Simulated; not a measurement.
# Graphene monolayer in a perpendicular field

Aim: how the graphene monolayer screens a field along its normal, and what the field does to its bands. A positive field points along +c.

Method: plane-wave DFT, PBEsol-D3(BJ), built-in PAW, in the first sound run; inputs show where later runs differ.

**1. Set-up**

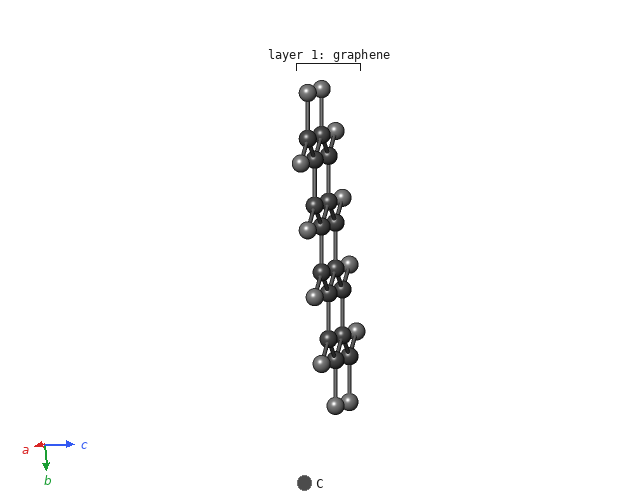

The cell as given, from the side, with the c axis across the page (carbon dark grey). 2×4×1 cells are drawn. Some periodic images of atoms are drawn too.

The cell holds 2 atoms: 2 C. Cell: a = 2.467 Å, b = 2.467 Å, c = 18.000 Å, α = 90.0°, β = 90.0°, γ = 120.0°. Vacuum lies along c.

As a file:

```cif
data_structure
_symmetry_space_group_name_H-M 'P 1'
_symmetry_Int_Tables_number 1
_cell_length_a 2.4670
_cell_length_b 2.4670
_cell_length_c 18.0000
_cell_angle_alpha 90.000
_cell_angle_beta 90.000
_cell_angle_gamma 120.000
_cell_volume 94.87
loop_
_atom_site_label
_atom_site_type_symbol
_atom_site_fract_x
_atom_site_fract_y
_atom_site_fract_z
_atom_site_occupancy
C1 C 0.66667 0.33333 0.50000 1
C2 C 0.33333 0.66667 0.50000 1
```

**2. Relaxation**

The starting cell is a guess, so the in-plane lattice and the atoms are relaxed first, with the slab cut off from its images along the normal. The program lengthens the vector along the normal by itself, so c and the volume that it reports differ from the typed ones.

input.yaml reads:

```yaml
crystal:
  lattice:
    - [2.467, 0.0, 0.0]
    - [-1.2335, 2.1364846711, 0.0]
    - [0.0, 0.0, 18.0]
  atoms:
    - { symbol: C, position: [0.6666666667, 0.3333333333, 0.5] }
    - { symbol: C, position: [0.3333333333, 0.6666666667, 0.5] }
  periodic: [true, true, false]
kpoints:
  mp_grid: { grid: [18, 18, 1] }
hamiltonian:
  xc: pbesol
  dispersion: d3bj
scf:
  occupations: { method: fermi_dirac, width: 0.05 }
  convergence: { dr2_threshold: 1.0e-09 }
relax:
  f_tol: 0.004
  max_steps: 90
  cell: {}
output:
  write_potential: true
  write_density: true
  volumetric_format: npy
```

On the command line:

```
> dft run input.yaml --threads 2 --pin off --max-ram 3072MiB --backend cpu --events-out ev --progress --plain --runs-dir out
```

Numbers of over 12 decimals in the logs are rounded to 6 here.

Output:

```text
Warning: crystal.periodic: the lattice vector that does not repeat stood 0.000° off the slab's normal, 18.000 Å along it as the deck builds it. The run solves the slab on a vector along the normal, 23.800 Å long, with every atom where it was (on the deck's vector they left 18.00 Å outside them, and the widest stretch free of ions among them is 0.00 Å). A fractional position that the run reports is one of the run's ce [...]
Warning: relax.cell: scf.convergence.dr2_threshold = 1e-9 eV is looser than the 2e-10 eV advised for a relaxation that steers and ends on the stress (1e-10 eV for each atom of the cell: 2). What an SCF threshold leaves in a stress goes as its square root, and in the free energy as the threshold itself, and one threshold admits the most on a small cell: [figures from the program's tests cut] Set scf.convergence.dr2_threshold to 2e-10 eV or tighter. The threshold is an SCF's pass mark: one that does not reach it within its budget of iterations ends unconverged, or closes short of it on a stop that the run arms, and scf.convergence.dr2_threshold's page says what that costs each kind of run
crystal.periodic: the lattice vector that does not repeat stood 0.000° off the slab's normal, 18.000 Å along it as the deck builds it. The run solves the slab on a vector along the normal, 23.800 Å long, with every atom where it was (on the deck's vector they left 18.00 Å outside them, and the widest stretch free of ions among them is 0.00 Å). A fractional position that the run reports is one of the run's cell, which [...]
Engine: dft, x86_64-unknown-linux-gnu
Pseudopotentials: kind: paw
Pseudopotential: C, paw, valence charge 4, recommended cutoff 420 eV (normal), C.paw
Functional definition: PBEsol
  exchange = pbesol_x
  correlation = pbesol_c
Crystal: 2 atoms, lattice volume = 125.443 Å³
Basis set: ecut = 420 eV, 2353 PW (Γ), exchange–correlation on 36×36×320 points (8 copies of the dense FFT grid, shifted against one another)
Bands: 8, of which v1, the nominal top of the filled ones, is band 4 counted from 1 (3 counted from 0)
Symmetry: 24 space group operations
Space group: P6/mmm (ITA 191), of the structure as read, at distance tolerance 5.0e-5 Å
k-points: 37 of 324
Non-local potential: C, projectors of the file, l = 0: 2, l = 1: 2, l = 2: 1
PAW form: soft (Blöchl's): semilocal exchange-correlation on the pseudo side does not see the compensation charge
PAW frozen core: C, regenerated for the run's functional, and the local potential with it (the file was generated under x = pbe(κ = 0.804, μ = 0.219515), c = pbe(β = 0.066725))
PAW one-centre angular grid: C, 110 points (default); XC on 64 Gauss nodes
Initial density: superposition of atomic densities (neutral atoms: chi_scale 0, normalization atom), corrected by the library's trained network
Initial wavefunctions: pseudopotential atomic-orbital guess
Functional: x = pbesol(κ = 0.804, μ = 0.123457), c = pbesol(β = 0.046)
SCF iter   1: F=—  HF=-493.468347 eV  |F-HF|=—  |Δ(HF+E_count)|=         —  Δρ=1.66e-3  dr2=1.76e-3  ethr=1.77e-3  ⟨swp⟩=8.3  Hψ=2923  notcnv=0
preconditioner: auto → LDOS  [metal: Δε(μ)=0.000 eV  Ē_g=16.231 eV  σ=0.050 eV  W_gap=0.00  n_scr=12 (ndim 8)  ℏωp=9.4 eV  f_vac=0.813  D(μ)=0.12/eV (n_scr^D=2)  β→1.0]
SCF iter   2: F=—  HF=-493.469748 eV  |F-HF|=—  |Δ(HF+E_count)|=   1.40e-3  Δρ=1.72e-4  dr2=2.80e-5  ethr=2.20e-5  ⟨swp⟩=4.1  Hψ=1103  notcnv=0
SCF iter   3: F=—  HF=-493.469731 eV  |F-HF|=—  |Δ(HF+E_count)|=   1.74e-5  Δρ=2.28e-5  dr2=2.46e-7  ethr=3.50e-7  ⟨swp⟩=2.8  Hψ=636  notcnv=0
SCF iter   4: F=—  HF=-493.469730 eV  |F-HF|=—  |Δ(HF+E_count)|=   6.78e-7  Δρ=5.12e-6  dr2=3.88e-8  ethr=3.07e-9  ⟨swp⟩=3.4  Hψ=659  notcnv=0
iter 5 did not close the SCF: its close was put off for the readings that it lacked (scf_convergence_deferred on its scf_iter line)
SCF iter   5: F=-493.469730 eV  HF=-493.469730 eV  |F-HF|=1.17e-8  |Δ(HF+E_count)|=   8.73e-9  Δρ=5.07e-7  dr2=2.49e-10  ethr=4.85e-10  ⟨swp⟩=2.8  Hψ=497  notcnv=0
SCF iter   6: F=-493.469730 eV  HF=-493.469730 eV  |F-HF|=4.12e-11  |Δ(HF+E_count)|=   1.17e-8  Δρ=8.78e-8  dr2=4.61e-12  ethr=3.11e-12  ⟨swp⟩=7.0  Hψ=1797  notcnv=0
SCF 1 converged in 6 iterations: F = -493.469730 eV  dr2 = 4.61e-12
  greatest PAW one-centre occupation: 0.670 electrons in one spin orbital (limit 2), on the C atom at site 1 (counted from 0), in its partial waves of l = 0
relax step   1: F+E_penalty+E_count = -493.46973023 eV  Δ(F+E_penalty+E_count) = +0.000e0 eV  max|allowed force component| = 6.291e-16 eV/Å  Δτ_max = 0.0000 Å  P = -1.464 N/m  Ω = 125.443 Å³  fix = [c, alpha, beta]  reactions: c -0.000 N/m  (6 SCF iters, accepted)
Crystal: 2 atoms, lattice volume = 124.895 Å³
Initial density: handed on by an earlier stage of this run
Initial wavefunctions: those handed on with the density
iter 1 solved again at ethr=5.08e-6 eV; its pass at ethr=3.10e-3 eV (dr2=4.07e-4 eV) is discarded
SCF iter   1: F=—  HF=-493.471613 eV  |F-HF|=—  |Δ(HF+E_count)|=         —  Δρ=5.44e-4  dr2=4.08e-4  ethr=5.08e-6  ⟨swp⟩=2.6  Hψ=2277  notcnv=0
preconditioner: auto → LDOS  [metal: Δε(μ)=0.000 eV  Ē_g=16.333 eV  σ=0.050 eV  W_gap=0.00  n_scr=12 (ndim 8)  ℏωp=9.4 eV  f_vac=0.823  D(μ)=0.12/eV (n_scr^D=2)  β→1.0]
SCF iter   2: F=—  HF=-493.471454 eV  |F-HF|=—  |Δ(HF+E_count)|=   1.60e-4  Δρ=2.14e-4  dr2=5.90e-5  ethr=5.08e-6  ⟨swp⟩=2.5  Hψ=627  notcnv=0
SCF iter   3: F=—  HF=-493.471415 eV  |F-HF|=—  |Δ(HF+E_count)|=   3.85e-5  Δρ=8.42e-6  dr2=7.89e-8  ethr=7.37e-7  ⟨swp⟩=2.9  Hψ=647  notcnv=0
SCF iter   4: F=—  HF=-493.471416 eV  |F-HF|=—  |Δ(HF+E_count)|=   7.94e-7  Δρ=1.08e-6  dr2=2.42e-9  ethr=9.87e-10  ⟨swp⟩=3.2  Hψ=569  notcnv=0
SCF iter   5: F=-493.471416 eV  HF=-493.471416 eV  |F-HF|=3.75e-12  |Δ(HF+E_count)|=   6.67e-9  Δρ=2.61e-7  dr2=1.14e-10  ethr=1.25e-11  ⟨swp⟩=10.0  Hψ=1638  notcnv=0
SCF 2 converged in 5 iterations: F = -493.471416 eV  dr2 = 1.14e-10
  greatest PAW one-centre occupation: 0.672 electrons in one spin orbital (limit 2), on the C atom at site 1 (counted from 0), in its partial waves of l = 0
relax step   2: F+E_penalty+E_count = -493.47141600 eV  Δ(F+E_penalty+E_count) = -1.686e-3 eV  max|allowed force component| = 6.291e-16 eV/Å  Δτ_max = 0.0000 Å  P = -0.530 N/m  Ω = 124.895 Å³  energy of the carried Pulay correction = +2.513e-4 eV  fix = [c, alpha, beta]  reactions: c -0.000 N/m  (5 SCF iters, accepted)
Crystal: 2 atoms, lattice volume = 124.586 Å³
iter 1 solved again at ethr=1.65e-6 eV; its pass at ethr=3.10e-3 eV (dr2=1.32e-4 eV) is discarded
SCF iter   1: F=—  HF=-493.471845 eV  |F-HF|=—  |Δ(HF+E_count)|=         —  Δρ=3.10e-4  dr2=1.32e-4  ethr=1.65e-6  ⟨swp⟩=2.5  Hψ=2292  notcnv=0
preconditioner: auto → LDOS  [metal: Δε(μ)=0.000 eV  Ē_g=16.337 eV  σ=0.050 eV  W_gap=0.00  n_scr=12 (ndim 8)  ℏωp=9.4 eV  f_vac=0.824  D(μ)=0.12/eV (n_scr^D=2)  β→1.0]
SCF iter   2: F=—  HF=-493.471792 eV  |F-HF|=—  |Δ(HF+E_count)|=   5.33e-5  Δρ=1.23e-4  dr2=1.92e-5  ethr=1.65e-6  ⟨swp⟩=2.4  Hψ=588  notcnv=0
SCF iter   3: F=—  HF=-493.471768 eV  |F-HF|=—  |Δ(HF+E_count)|=   2.38e-5  Δρ=5.24e-6  dr2=3.07e-8  ethr=2.40e-7  ⟨swp⟩=2.8  Hψ=648  notcnv=0
SCF iter   4: F=—  HF=-493.471771 eV  |F-HF|=—  |Δ(HF+E_count)|=   2.50e-6  Δρ=5.86e-7  dr2=7.09e-10  ethr=1.25e-11  ⟨swp⟩=11.4  Hψ=1866  notcnv=0
SCF iter   5: F=-493.471771 eV  HF=-493.471771 eV  |F-HF|=1.95e-11  |Δ(HF+E_count)|=   2.22e-9  Δρ=1.39e-7  dr2=3.62e-11  ethr=8.86e-12  ⟨swp⟩=6.5  Hψ=1664  notcnv=0
SCF 3 converged in 5 iterations: F = -493.471771 eV  dr2 = 3.62e-11
relax step   3: F+E_penalty+E_count = -493.47177077 eV  Δ(F+E_penalty+E_count) = -3.548e-4 eV  max|allowed force component| = 5.551e-16 eV/Å  Δτ_max = 0.0000 Å  P = +0.007 N/m  Ω = 124.586 Å³  energy of the carried Pulay correction = +3.937e-4 eV  fix = [c, alpha, beta]  reactions: c +0.000 N/m  (5 SCF iters, accepted)
Initial wavefunctions: pseudopotential atomic-orbital guess (no wavefunctions were taken with the density)
iter 1 solved again at ethr=4.86e-7 eV; its pass at ethr=3.10e-3 eV (dr2=3.89e-5 eV) is discarded
SCF iter   1: F=—  HF=-493.471376 eV  |F-HF|=—  |Δ(HF+E_count)|=         —  Δρ=1.62e-5  dr2=4.26e-8  ethr=4.86e-7  ⟨swp⟩=4.8  Hψ=4156  notcnv=0
eigensolver tolerance schedule: the retry pair's looser diagonalisation over-reported the residual by 910.74 of it (diagonalisation noise at 0.17 of the residual, at the tolerance the schedule requests for it); recorded, not acted on — ethr = c·dr2/N_el stays at c = 1.0e-1
preconditioner: auto → LDOS  [metal: Δε(μ)=0.000 eV  Ē_g=16.315 eV  σ=0.050 eV  W_gap=0.00  n_scr=12 (ndim 8)  ℏωp=9.4 eV  f_vac=0.824  D(μ)=0.12/eV (n_scr^D=2)  β→1.0]
SCF iter   2: F=—  HF=-493.471360 eV  |F-HF|=—  |Δ(HF+E_count)|=   1.59e-5  Δρ=9.72e-7  dr2=7.17e-10  ethr=1.25e-11  ⟨swp⟩=14.0  Hψ=3103  notcnv=0
SCF iter   3: F=-493.471360 eV  HF=-493.471360 eV  |F-HF|=2.39e-10  |Δ(HF+E_count)|=  4.50e-10  Δρ=2.07e-7  dr2=4.91e-11  ethr=8.97e-12  ⟨swp⟩=6.9  Hψ=1743  notcnv=0
SCF 4 converged in 3 iterations: F = -493.471360 eV  dr2 = 4.91e-11
relax step   4: F+E_penalty+E_count = -493.47136009 eV  Δ(F+E_penalty+E_count) = +4.107e-4 eV  max|allowed force component| = 5.366e-16 eV/Å  Δτ_max = 0.0000 Å  P = -0.006 N/m  Ω = 124.586 Å³  fix = [c, alpha, beta]  reactions: c -0.000 N/m  stress off target by 6.39e-3 N/m on what of the cell is left free  SCF on the basis re-selected at this cell (its energy is not comparable with the rows above)  (3 SCF iters)
basis re-selected at this cell: Δ(F+E_penalty+E_count) = +4.107e-4 eV, ΔP = -0.014 N/m vs the last step (what re-selecting the basis moved, of the pressure what is left beyond the Pulay correction that the steps carried, after the strain that the cell walked since its last selection, with what the two solves' SCF thresholds leave and, on support functions, any second-order correction that the steps lacked; it is no m [...]
SCF converged after 3 iterations
Free energy (F): -493.471360 eV
Harris-Foulkes:  -493.471360 eV  (|F-HF|=2.39e-10)
Internal energy: -493.470504 eV  (E = F + TS)
E sigma→0 (E₀):  -493.470932 eV
Entropy (-TS):   -0.000856 eV (-0.428 meV/atom)
Fermi energy:    -4.306596 eV
--- Per-component energies (eV) ---
  E_band       = -107.750894
  E_kinetic    = 181.668725
  E_local      = -6178.443310  (includes V_loc(G=0)·N_el)
  E_nonlocal   = 54.839727
  E_hartree    = 2983.161961
  E_xc         = -95.144278
  E_vxc        = -118.228387  (∫ρ·V_xc dr)
  E_paw        = -190.968518  (= ΣΔE_a)
  E_vpaw       = -13.911823  (= ΣTr[D̂ρ^β])
  E_aug_tail   = 0.000016  (compensation charges beyond the density's cutoff)
  E_ewald      = 2751.471135
  E_disp       = -0.098163  (pairwise vdW)
  E_core_change = 0.042201  (= ΣΔE_core)
  E_smearing   = -0.000856  (= −TS)
  E_closure    = 0.000000  (closes the sum)
  Σ components = -493.471360   (vs F -493.471360, Δ=0.00e0)
--- Forces (eV/Å), atoms counted from 1 ---
  atom   1  C      0.00000000     0.00000000    -0.00000000
  atom   2  C      0.00000000    -0.00000000     0.00000000
  max |Σ_I F_I| component: 1.11e-16 eV/Å
--- 2D stress c σ (N/m, compression-positive) ---
       -0.006386      -0.000000      -0.000000
       -0.000000      -0.006386      -0.000000
       -0.000000      -0.000000      -0.000000
  P = ½ c Tr σ = -0.0064 N/m
--- Band table (eV; the first three rows and the last of 37) ---
  k-point 0: bands = ["-23.8621", "-12.0177", "-7.3109", "-7.3109", "-0.9289", "-0.1556", "0.4860", "0.7626"]
  k-point 1: bands = ["-23.7888", "-11.9296", "-7.6097", "-7.4703", "-0.8296", "-0.0545", "0.5878", "0.8641"]
  k-point 2: bands = ["-23.5693", "-11.6662", "-8.4307", "-7.8934", "-0.5315", "0.2486", "0.8932", "1.1683"]
  k-point 36: bands = ["-16.8715", "-16.8715", "-14.9822", "-4.3066", "-4.3066", "6.2114", "8.6851", "8.6851"]
  the weakly bound empty levels are not read free of the cell's end (no_gap_told)
--- Relaxed structure (3 steps of the walk, 3 accepted, 1 SCFs on fresh bases) ---
  F+E_penalty+E_count = -493.47136009 eV   max|allowed force component| = 5.366e-16 eV/Å   (the final SCF, on the basis selected at the relaxed cell)
  cell:  # Å, volume = 124.5859 Å³
    - [2.458559, 0.0, 0]
    - [-1.229280, 2.129175, 0]
    - [0, 0, 23.8]
  atoms:
    - { symbol: C, position: [0.666667, 0.333333, 0.378151] }
    - { symbol: C, position: [0.333333, 0.666667, 0.378151] }
```

Run time: 3.7 s. Hardware: 2 threads of Intel Xeon 6975P-C (Granite Rapids), shared host; peak memory 0.42 GiB.

Relaxation path:

```csv
step,energy less that of the first step (eV),largest force component (eV/Å),volume (Å³)
1,0.0000,0.0000,125.44
2,-0.0017,0.0000,124.90
3,-0.0020,0.0000,124.59
4*,-0.0016,0.0000,124.59
```

Relaxation steps marked * repeat the geometry before them on a plane-wave basis chosen anew for their cell, so energy and pressure can jump there.

The run keeps the 24 symmetry operations that it works with, so distortions that break them were not tested.

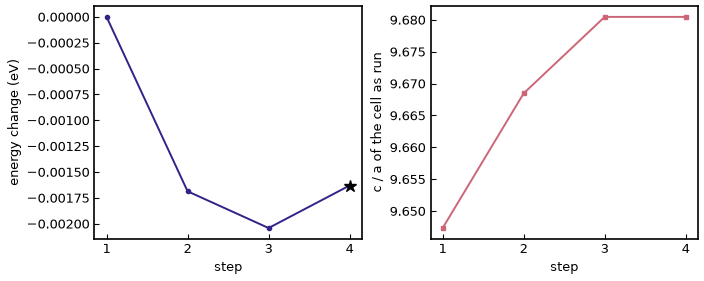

Energy and cell shape along the relaxation. Stars mark steps on a basis chosen anew.

```csv
cell as run,before,after,change
a (Å),2.467,2.459,-0.3 %
b (Å),2.467,2.459,-0.3 %
```

Final coordinates:

```xyz
2
Lattice="2.4586 0.0000 0.0000 -1.2293 2.1292 0.0000 0.0000 0.0000 23.8000" Properties=species:S:1:pos:R:3
C     1.2293    0.7097    9.0000
C     0.0000    1.4194    9.0000
```

Numbers from this step:

| Item | Value |
| --- | --- |
| energy at zero smearing | -493.4709 eV |

The lattice constant a goes from 2.467 to 2.459 Å.

(Part 1 of 3 ends here.)

[Logs are printed without paths, hosts, clocks, repeated set-up lines and the standing remarks that a program may print on its own settings, such as how far it seeks lower states.]

[Hosts, paths, dates, database ids (printed as entryN), source tags and the programs' standing remarks are cut or masked in the printed files.]

[Maps of the electrostatic potential energy from the program leave out the sawtooth potential of an applied field or a dipole correction, so their vacuum need not be flat; planar profiles and work functions include it.]
